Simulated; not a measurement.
# Simulated STM of Fe monolayer on Ag(111), started ferromagnetic, part 2 of 3

Wanted: filled- and empty-state images of Fe monolayer on Ag(111), started ferromagnetic.

Plane-wave DFT, PBE, built-in PAW (the session's first sound run).

So far, work function, upper face (eV): step 2 (relaxation) 4.39.

## 3. Band densities for the images

This step: plane-wave DFT, PBE, built-in PAW; Tersoff-Hamann images.

In the Tersoff-Hamann model the current follows the density of the states between the Fermi level and the bias, at the tip's place. That density is a faint tail, so the mesh is dense, empty bands are added and converged tightly, and narrow windows give the spectrum.

input.yaml reads:

```yaml
crystal:
  lattice:
    - [5.7841334701, 0.0, 0.0]
    - [1.4460333675, 2.504603262, 0.0]
    - [0.0, 0.0, 26.3184253813]
  atoms:
    - { symbol: Ag, position: [0.33333333, 0.66666667, 0.3229676501] }
    - { symbol: Ag, position: [0.83333333, 0.66666667, 0.3229676501] }
    - { symbol: Ag, position: [0.0, 0.0, 0.4126904419] }
    - { symbol: Ag, position: [0.5, 0.0, 0.4126904419] }
    - { symbol: Ag, position: [0.1654523861, 0.3359134628, 0.5045388042] }
    - { symbol: Ag, position: [0.6654523861, 0.3359134628, 0.5045388042] }
    - { symbol: Ag, position: [0.3301688576, 0.6729914702, 0.5965842015] }
    - { symbol: Ag, position: [0.8301688576, 0.6729914702, 0.5965842015] }
    - { symbol: Fe, position: [-0.002848607, 0.0057524937, 0.680555933], spin: 3.0 }
    - { symbol: Fe, position: [0.497151393, 0.0057524937, 0.680555933], spin: 3.0 }
magnetization:
  spin_polarized: true
kpoints:
  mp_grid: { grid: [12, 24, 1] }
hamiltonian:
  xc: pbe
scf:
  occupations: { method: fermi_dirac, width: 0.05 }
  convergence: { dr2_threshold: 1.0e-09 }
  n_extra_bands: 22
efield:
  axis: 3
  dipole_correction: true
  ramp_position: 0.97
  ramp_width: 0.06
output:
  band_densities:
    - { e_range: [-0.1, 0] }
    - { e_range: [-0.5, 0] }
    - { e_range: [-1.0, 0] }
    - { e_range: [0, 0.1] }
    - { e_range: [0, 0.5] }
    - { e_range: [0, 1.0] }
    - { e_range: [-2.0, -1.8] }
    - { e_range: [-1.8, -1.6] }
    - { e_range: [-1.6, -1.4] }
    - { e_range: [-1.4, -1.2] }
    - { e_range: [-1.2, -1.0] }
    - { e_range: [-1.0, -0.8] }
    - { e_range: [-0.8, -0.6] }
    - { e_range: [-0.6, -0.4] }
    - { e_range: [-0.4, -0.2] }
    - { e_range: [-0.2, 0.0] }
    - { e_range: [0.0, 0.2] }
    - { e_range: [0.2, 0.4] }
    - { e_range: [0.4, 0.6] }
    - { e_range: [0.6, 0.8] }
    - { e_range: [0.8, 1.0] }
    - { e_range: [1.0, 1.2] }
    - { e_range: [1.2, 1.4] }
    - { e_range: [1.4, 1.6] }
    - { e_range: [1.6, 1.8] }
    - { e_range: [1.8, 2.0] }
  band_residual_tolerance: 0.0001
  dos: { projected: true, e_range: [-5, 4] }
  write_potential: true
  write_density: true
  volumetric_format: npy
```

Run with:

```sh
dft run input.yaml --threads 4 --pin off --max-ram 12288MiB --backend cpu --events-out ev --progress --plain --runs-dir out
```

Numbers of over 12 decimals in the logs are rounded to 6 here.

What it wrote:

```text
[...]
Crystal: 10 atoms, lattice volume = 381.274 Å³
Basis set: ecut = 420 eV, 7467 PW (Γ)
Bands: 114, of which v1, the nominal top of the filled ones, is band 92 counted from 1 (91 counted from 0)
Symmetry: 2 space group operations
k-points: 146 of 288 (time reversal used)
[...]
Starting moments: Σ|m| = 6 μB on 2 of 10 sites
[...]
SCF iter   1: F=—  HF=-69682.726943 eV  |F-HF|=—  |Δ(HF+E_count)|=         —  Δρ=2.65e-2 (↑2.64e-2 ↓2.65e-2)  dr2=4.25e1  dr2_m=1.63e-1  M=5.659 μB ∫|m|=6.008 μB  β_m=1.00  ethr=3.10e-3  p=0.000 e·Å  D=7.12e-7 V/Å  ΔV_dip=-0.00 eV  dr2_dipole=1.66e1  V_vac-E_F(+/−)=5.17/5.17 eV  ⟨swp⟩=6.8  Hψ=133181  notcnv=0  defer=987
[...]
SCF iter  16: F=-69681.354426 eV  HF=-69681.354426 eV  |F-HF|=9.60e-10  |Δ(HF+E_count)|=  1.31e-10  Δρ=2.02e-7 (↑4.66e-8 ↓2.02e-7)  dr2=8.34e-10  dr2_m=3.14e-11  M=6.041 μB ∫|m|=6.603 μB  ethr=1.00e-12  p=0.007 e·Å  D=3.51e-3 V/Å  ΔV_dip=-0.09 eV  dr2_dipole=3.48e-10  V_vac-E_F(+/−)=4.36/4.45 eV  ⟨swp⟩=15.0  Hψ=136681  notcnv=0
SCF 1 converged in 16 iterations: F = -69681.354426 eV  dr2 = 8.34e-10
[...]
solved again in the potential of the output density, not every published eigenvalue holds within its bar: in spin ↑, 5295 eigenvalues moved, the lowest at band 2; the one that moved furthest (k=93, band 9), published at -83.951 eV, moved by 0.00028 eV, against a bar of 0.00013 eV; in spin ↓, 5705 eigenvalues moved, the lowest at band 2; the one that moved furthest (k=93, band 9), published at -80.488 eV, moved by 0.0 [...]
[...]
SCF converged after 16 iterations
Magnetization: 6.0409 μB (95.0205 up, 88.9795 down)
Absolute magnetization: 6.6060 μB (∫|ρ↑−ρ↓|, with the PAW one-centre terms)
[...]
Per-site moments (μB) at R_I (Å): [(-0.00533468, 1.192978), (-0.00533468, 1.192978), (-0.00403338, 1.192978), (-0.00403338, 1.192978), (-0.00679904, 1.192978), (-0.00679904, 1.192978), (0.010234, 1.142175), (0.010234, 1.142175), (3.077852, 1.142175), (3.077852, 1.142175)]
Free energy (F): -69681.354426 eV
[...]
Internal energy: -69681.300808 eV  (E = F + TS)
E sigma→0 (E₀):  -69681.327617 eV
Entropy (-TS):   -0.053619 eV (-5.362 meV/atom)
Fermi energy:    4.883942 eV
Dipole field:    D = 0.003491 V/Å  (p = 0.007356 e·Å, saw-weighted, corrected)
Work function:   Φ+ = 4.3568 eV   Φ− = 4.4486 eV
[...]
--- Band table (eV; the first three rows and the last of 292) ---
  k-point 0 ↑: bands = [... 88 lower, 2.4591, 2.4593, 2.6933, 2.8054, 2.8064, 3.4474, 4.0671, 4.8123, ... 18 higher]
  k-point 1 ↑: bands = [... 88 lower, 2.4601, 2.4731, 2.6807, 2.7611, 2.8053, 3.3988, 4.1488, 4.7619, ... 18 higher]
  k-point 2 ↑: bands = [... 88 lower, 2.5144, 2.6008, 2.6462, 2.6881, 2.8026, 3.2652, 4.3683, 4.6610, ... 18 higher]
  k-point 145 ↓: bands = [... 88 lower, 5.1435, 5.1435, 5.3162, 5.3162, 5.8666, 5.8666, 6.8355, 6.8355, ... 18 higher]
--- Band densities, each state counted as filled ---
  window                                       electrons  max residual (eV)  cut levels
  e_range: [-0.1, 0]                 0.072917 + 0.392361             1.8e-6           0
  e_range: [-0.5, 0]                 0.656250 + 2.486111             2.7e-6           0
  e_range: [-1, 0]                   1.243056 + 4.121528             2.7e-6           0
  e_range: [0, 0.1]                  0.190972 + 0.472222             1.9e-6           0
  e_range: [0, 0.5]                  1.024306 + 2.597222             5.0e-6           0
  e_range: [0, 1]                    1.784722 + 6.069444             4.7e-5           0
  e_range: [-2, -1.8]                0.625000 + 0.229167             1.7e-6           0
  e_range: [-1.8, -1.6]              0.583333 + 0.437500             1.8e-6           0
  e_range: [-1.6, -1.4]              0.427083 + 0.343750             2.7e-6           0
  e_range: [-1.4, -1.2]              0.270833 + 0.333333             2.5e-6           0
  e_range: [-1.2, -1]                0.416667 + 0.649306             2.4e-6           0
  e_range: [-1, -0.8]                0.107639 + 0.427083             2.2e-6           0
  e_range: [-0.8, -0.6]              0.312500 + 0.812500             2.2e-6           0
  e_range: [-0.6, -0.4]              0.312500 + 0.652778             2.6e-6           0
  e_range: [-0.4, -0.2]              0.312500 + 1.298611             2.7e-6           0
  e_range: [-0.2, 0]                 0.197917 + 0.930556             2.4e-6           0
  e_range: [0, 0.2]                  0.357639 + 1.055556             4.1e-6           0
  e_range: [0.2, 0.4]                0.312500 + 1.104167             5.0e-6           0
  e_range: [0.4, 0.6]                0.385417 + 1.104167             2.3e-5           0
  e_range: [0.6, 0.8]                0.166667 + 1.711806             4.7e-5           0
  e_range: [0.8, 1]                  0.562500 + 1.093750             4.6e-5           0
  e_range: [1, 1.2]                  0.197917 + 0.406250             4.9e-5           0
  e_range: [1.2, 1.4]                0.302083 + 0.541667             3.8e-5           0
  e_range: [1.4, 1.6]                0.239583 + 0.687500             4.9e-5           0
  e_range: [1.6, 1.8]                0.500000 + 0.479167             5.0e-5           0
  e_range: [1.8, 2]                  0.312500 + 0.354167             2.7e-5           0
```

The job ended after 16 min (4 threads of AMD EPYC 7R43, shared host; peak memory 11 GiB; 63 min of CPU time).

Numbers from this step:

- energy at zero smearing: -69681.3276 eV
- total moment: 6.041 μB
- work function, upper face: 4.357 eV
- work function, lower face: 4.449 eV
- dipole along the normal: 0.007356 e·Å
- decay constant at -0.1 V: 1.094 Å⁻¹
- decay constant at -0.5 V: 1.167 Å⁻¹
- decay constant at -1 V: 1.169 Å⁻¹
- decay constant at +0.1 V: 1.037 Å⁻¹
- decay constant at +0.5 V: 1.034 Å⁻¹
- decay constant at +1 V: 1.040 Å⁻¹
- step between the vacuum levels: -0.09184 eV

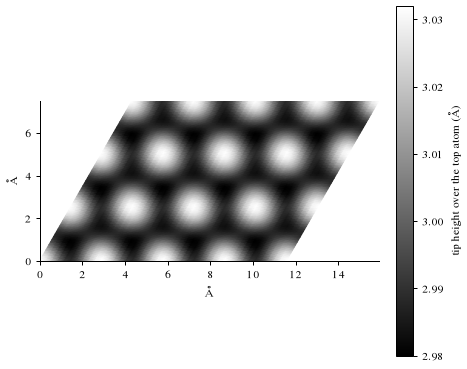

Tip height over the top atom over a1 and a2. Constant current at the density 9.752e-04 e/Å^3, sample bias +1 V. The cell is repeated, with its origin at the lower left corner.

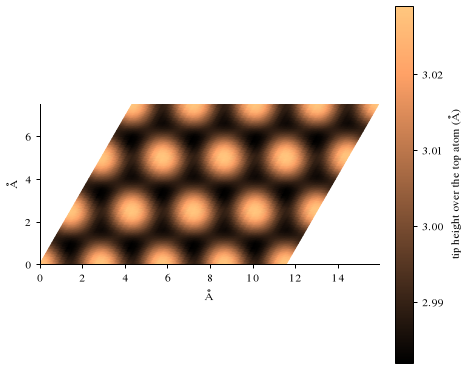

Tip height over the top atom over a1 and a2. Constant current at the density 9.178e-04 e/Å^3, sample bias +1 V, tip polarisation 0.4 along the up spin. The cell is repeated, with its origin at the lower left corner.

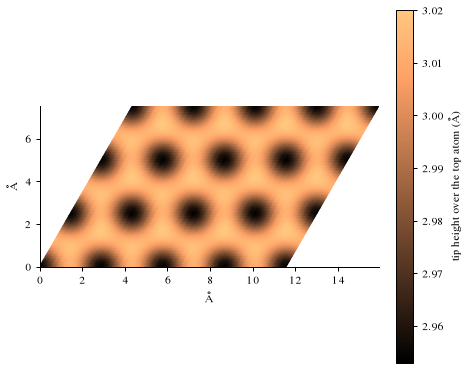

Tip height over the top atom over a1 and a2. Constant current at the density 4.413e-04 e/Å^3, sample bias -1 V. The cell is repeated, with its origin at the lower left corner.

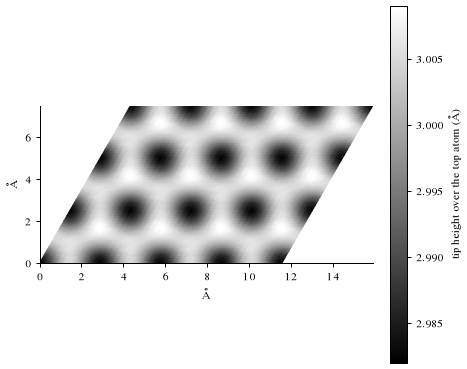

Tip height over the top atom over a1 and a2. Constant current at the density 4.243e-04 e/Å^3, sample bias -1 V, tip polarisation 0.4 along the up spin. The cell is repeated, with its origin at the lower left corner.

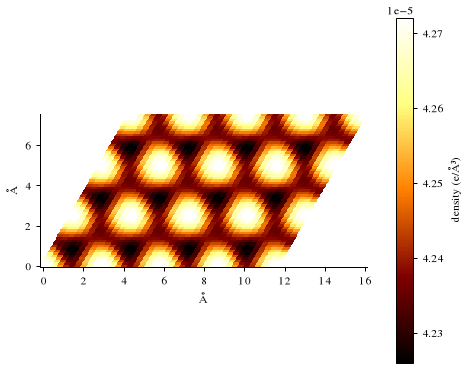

Density over a1 and a2. Constant height 4.5 Å over the top atom, sample bias +1 V, tip polarisation 0.4 along the up spin. The cell is repeated, with its origin at the lower left corner.

The local density of states 4 A over the top atom by energy, zero at the Fermi level; values in e/(Å³ eV):

| energy (eV) | mean over the cell | over the first top atom | over the second top atom | over Fe (atom 9) | over Ag (atom 7) |
| --- | --- | --- | --- | --- | --- |
| -1.90 | 8.7e-6 | 8.7e-6 | 8.7e-6 | 8.7e-6 | 8.7e-6 |
| -1.70 | 9.2e-6 | 9.3e-6 | 9.3e-6 | 9.3e-6 | 9.1e-6 |
| -1.50 | 1.5e-5 | 1.4e-5 | 1.4e-5 | 1.4e-5 | 1.5e-5 |
| -1.30 | 1.1e-5 | 1.1e-5 | 1.1e-5 | 1.1e-5 | 1.1e-5 |
| -1.10 | 2.0e-5 | 2.0e-5 | 2.0e-5 | 2.0e-5 | 2.0e-5 |
| -0.90 | 1.5e-5 | 1.4e-5 | 1.4e-5 | 1.4e-5 | 1.5e-5 |
| -0.70 | 3.9e-5 | 3.8e-5 | 3.8e-5 | 3.8e-5 | 4.0e-5 |
| -0.50 | 4.0e-5 | 3.9e-5 | 3.9e-5 | 3.9e-5 | 4.1e-5 |
| -0.30 | 6.8e-5 | 6.4e-5 | 6.4e-5 | 6.4e-5 | 7.0e-5 |
| -0.10 | 5.6e-5 | 5.4e-5 | 5.4e-5 | 5.4e-5 | 5.8e-5 |
| -0.05 | 7.5e-5 | 7.4e-5 | 7.4e-5 | 7.4e-5 | 7.6e-5 |
| 0.05 | 2.0e-4 | 2.0e-4 | 2.0e-4 | 2.0e-4 | 2.0e-4 |
| 0.10 | 2.5e-4 | 2.5e-4 | 2.5e-4 | 2.5e-4 | 2.5e-4 |
| 0.30 | 1.6e-4 | 1.6e-4 | 1.6e-4 | 1.6e-4 | 1.6e-4 |
| 0.50 | 7.0e-5 | 7.2e-5 | 7.2e-5 | 7.2e-5 | 6.9e-5 |
| 0.70 | 8.9e-5 | 9.3e-5 | 9.3e-5 | 9.3e-5 | 8.8e-5 |
| 0.90 | 6.5e-5 | 6.8e-5 | 6.8e-5 | 6.8e-5 | 6.5e-5 |
| 1.10 | 1.2e-4 | 1.2e-4 | 1.2e-4 | 1.2e-4 | 1.2e-4 |
| 1.30 | 1.8e-4 | 1.8e-4 | 1.8e-4 | 1.8e-4 | 1.8e-4 |
| 1.50 | 9.6e-5 | 9.8e-5 | 9.8e-5 | 9.8e-5 | 9.6e-5 |
| 1.70 | 3.1e-4 | 3.2e-4 | 3.2e-4 | 3.2e-4 | 3.1e-4 |
| 1.90 | 8.2e-5 | 8.3e-5 | 8.3e-5 | 8.3e-5 | 8.2e-5 |

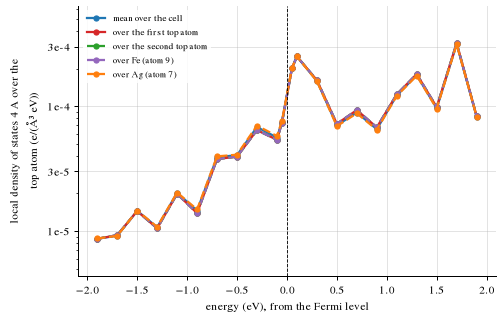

Local density of states 4 A over the top atom, plotted against energy.

Table of spin polarisation of the vacuum states at 4 A by energy, zero at the Fermi level:

| energy (eV) | mean over the cell | over the first top atom | over the second top atom | over Fe (atom 9) | over Ag (atom 7) |
| --- | --- | --- | --- | --- | --- |
| -1.90 | -0.163 | -0.136 | -0.136 | -0.136 | -0.175 |
| -1.70 | 0.0689 | 0.0833 | 0.0833 | 0.0833 | 0.0643 |
| -1.50 | -0.0599 | -0.0334 | -0.0334 | -0.0334 | -0.0726 |
| -1.30 | -0.252 | -0.235 | -0.235 | -0.235 | -0.257 |
| -1.10 | -0.0208 | 0.0232 | 0.0232 | 0.0232 | -0.0370 |
| -0.90 | -0.224 | -0.172 | -0.172 | -0.172 | -0.242 |
| -0.70 | 0.105 | 0.164 | 0.164 | 0.164 | 0.0820 |
| -0.50 | 0.436 | 0.492 | 0.492 | 0.492 | 0.415 |
| -0.30 | 0.110 | 0.189 | 0.189 | 0.189 | 0.0735 |
| -0.10 | -0.330 | -0.288 | -0.288 | -0.288 | -0.352 |
| -0.05 | -0.392 | -0.380 | -0.380 | -0.380 | -0.403 |
| 0.05 | -0.436 | -0.424 | -0.424 | -0.424 | -0.441 |
| 0.10 | -0.548 | -0.542 | -0.542 | -0.542 | -0.550 |
| 0.30 | -0.391 | -0.387 | -0.387 | -0.387 | -0.392 |
| 0.50 | 0.518 | 0.491 | 0.491 | 0.491 | 0.534 |
| 0.70 | 0.595 | 0.551 | 0.551 | 0.551 | 0.606 |
| 0.90 | 0.570 | 0.528 | 0.528 | 0.528 | 0.584 |
| 1.10 | -0.0542 | -0.0482 | -0.0482 | -0.0482 | -0.0563 |
| 1.30 | -0.0469 | -0.0491 | -0.0491 | -0.0491 | -0.0462 |
| 1.50 | -0.0839 | -0.103 | -0.103 | -0.103 | -0.0737 |
| 1.70 | -0.0398 | -0.0346 | -0.0346 | -0.0346 | -0.0420 |
| 1.90 | -0.479 | -0.484 | -0.484 | -0.484 | -0.470 |

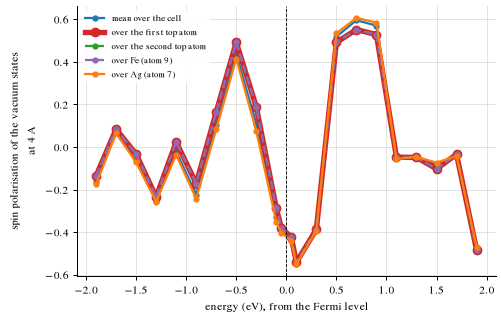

Spin polarisation of the vacuum states at 4 A, plotted against energy.

States from 0 to 0.1 eV. Planar mean of the window's density against height over the top atom:

| height over the top atom (Å) | planar mean of the window's density (e/Å³) |
| --- | --- |
| 1.50 | 0.00231 |
| 1.75 | 0.00155 |
| 2.00 | 0.00100 |
| 2.25 | 6.4e-4 |
| 2.50 | 4.0e-4 |
| 2.75 | 2.5e-4 |
| 3.00 | 1.5e-4 |
| 3.25 | 9.3e-5 |
| 3.50 | 5.6e-5 |
| 3.75 | 3.4e-5 |
| 4.00 | 2.0e-5 |
| 4.25 | 1.2e-5 |
| 4.50 | 7.0e-6 |
| 4.75 | 4.1e-6 |
| 5.00 | 2.4e-6 |
| 5.25 | 1.4e-6 |
| 5.50 | 8.2e-7 |
| 5.75 | 4.7e-7 |
| 6.00 | 2.8e-7 |
| 6.25 | 1.6e-7 |
| 6.50 | 9.3e-8 |
| 6.75 | 5.4e-8 |

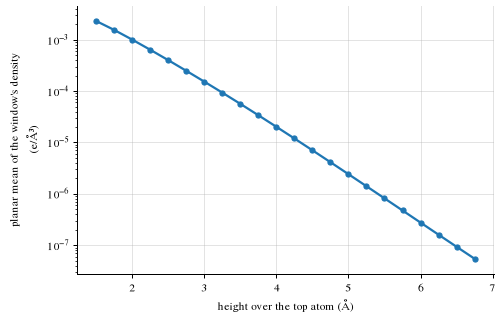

Planar mean of the window's density against height over the top atom.

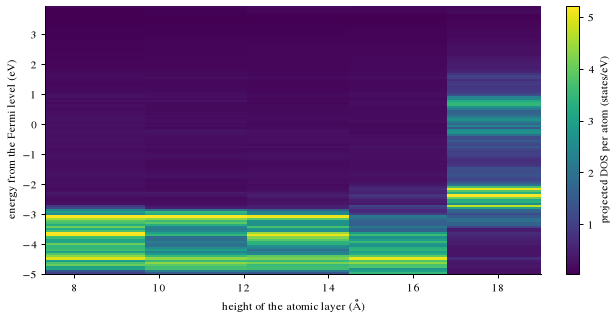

Projected DOS per atom over height of the atomic layer and energy from the Fermi level. Layers: Ag2 Ag2 Ag2 Ag2 Fe2 from below.

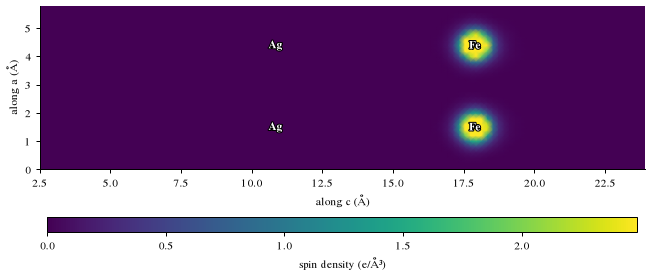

Spin density in the ca plane at fractional y = 0.000, with atoms of Ag and Fe within 0.2 Å of it. The map starts off the cell's origin, so that atoms lie inside it. The far vacuum is left out of the map.

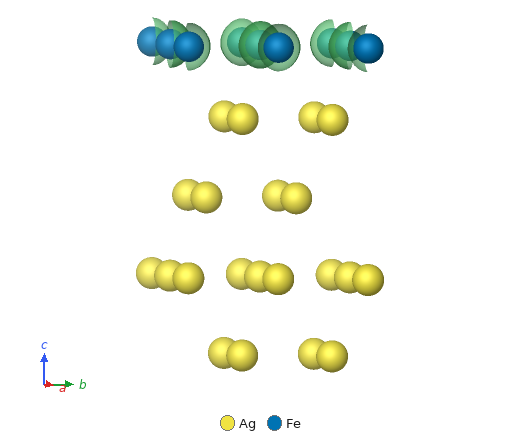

Surface of spin density = 0.57 e/Å³, which holds about 70 % of the integral of its size. 1×2×1 cells are drawn.

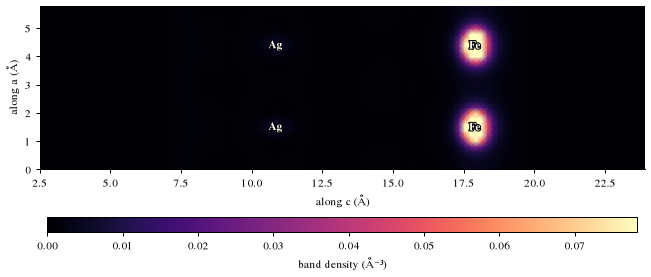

Band density in the ca plane at fractional y = 0.000, with atoms of Ag and Fe within 0.2 Å of it. The map starts off the cell's origin, so that atoms lie inside it. The far vacuum is left out of the map.

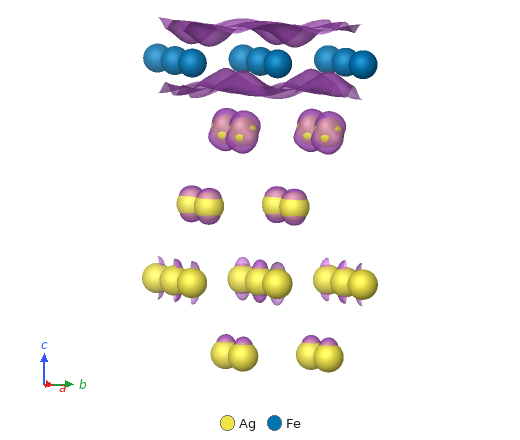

Surface of band density = 0.0022 Å⁻³, which holds about 70 % of the integral of its size. 1×2×1 cells are drawn.

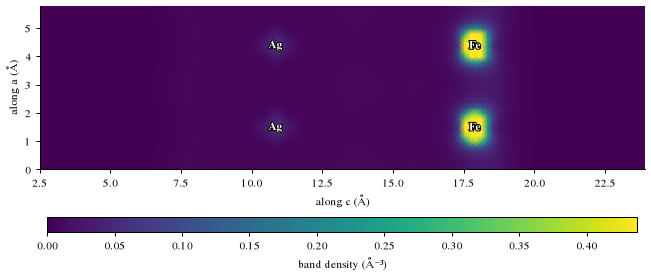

Band density in the ca plane at fractional y = 0.000, with atoms of Ag and Fe within 0.2 Å of it. The map starts off the cell's origin, so that atoms lie inside it. The far vacuum is left out of the map.

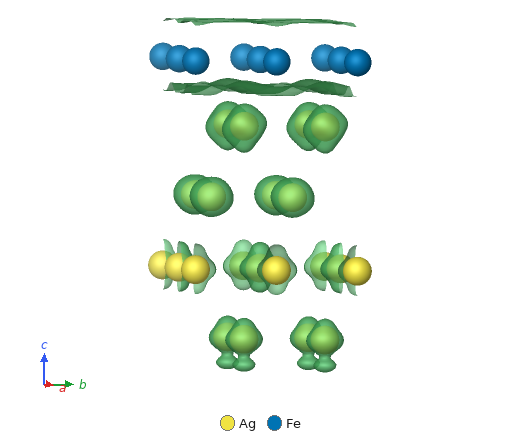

Surface of band density = 0.011 Å⁻³, which holds about 70 % of the integral of its size. 1×2×1 cells are drawn.

By hand: a state at energy E under a flat barrier decays with κ = 0.512 √(barrier in eV) Å⁻¹. For the window at +0.1 V the mean barrier is 4.36 − (+0.05) = 4.31 eV, so κ = 1.06 Å⁻¹ for states at the zone centre; the fit gives 1.04 Å⁻¹. It is smaller, as where the barrier has not reached its full height so near the surface.

Over the biases and setpoints the corrugation runs from 0.0014 to 0.079 Å.

(Continued in part 3 of 3.)

[Logs are printed without paths, hosts, clocks, repeated set-up lines and the standing remarks that a program may print on its own settings, such as how far it seeks lower states.]

[Hosts, paths, dates, database ids (printed as entryN), source tags and the programs' standing remarks are cut or masked in the printed files.]
